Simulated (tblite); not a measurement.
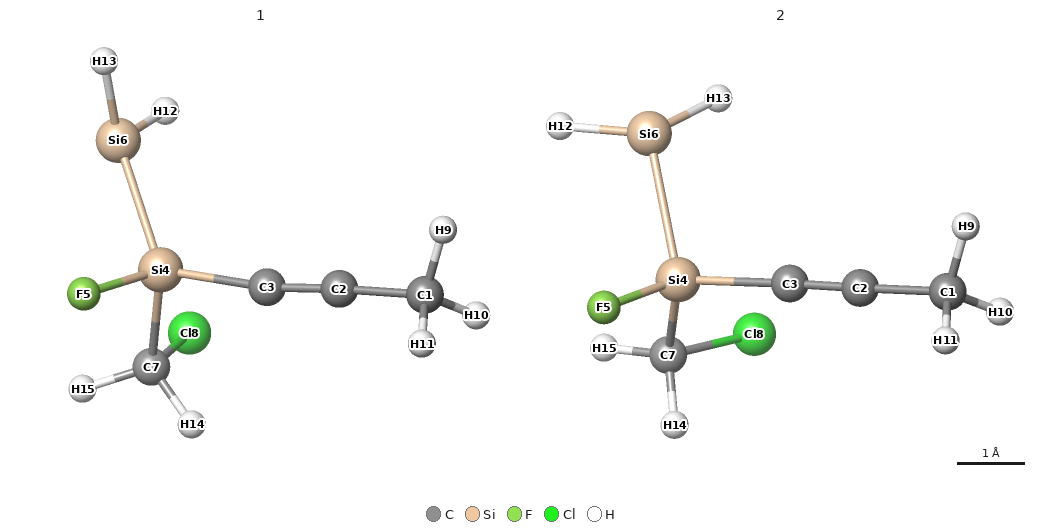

Two geometries of C$_{4}$H$_{7}$ClFSi$_{2}$ (multiplicity 2), drawn at one scale. One is the start of a relaxation, the other its converged end. A ball-and-stick model, seen from a free direction.

Computed with tblite, GFN2-xTB geometry optimisation, gas phase. 

**Which geometry has the lower energy?**

Structure 1 is the relaxed one. The largest move after the best rigid fit is that of H12, 2.12 Å. Largest moves by element: H 2.12 Å, Cl 0.73 Å, Si 0.46 Å, C 0.22 Å, F 0.21 Å. Some distances before and after: Si4–C7 1.836 → 1.920 Å, Si4–Si6 2.318 → 2.272 Å, C3–Si4 1.886 → 1.848 Å, Si6–H13 1.501 → 1.467 Å. Among the angles between lasting bonds that change: C3–Si4–Si6 109.0° → 125.2°, C3–Si4–C7 114.7° → 106.0°, Si4–Si6–H12 111.2° → 119.3°. Among other motions, groups turn about Si4–Si6 by about 115°, Si4–C7 by about 30°. The energy falls by 8.73 kcal/mol in 156 geometry steps.

Time and hardware: the GFN2-xTB geometry optimisation behind this (15 atoms in its input) took 1.6 s on one thread of Arm Neoverse V1, with a peak memory of 0.18 GiB. The host was shared, so the time is rough.
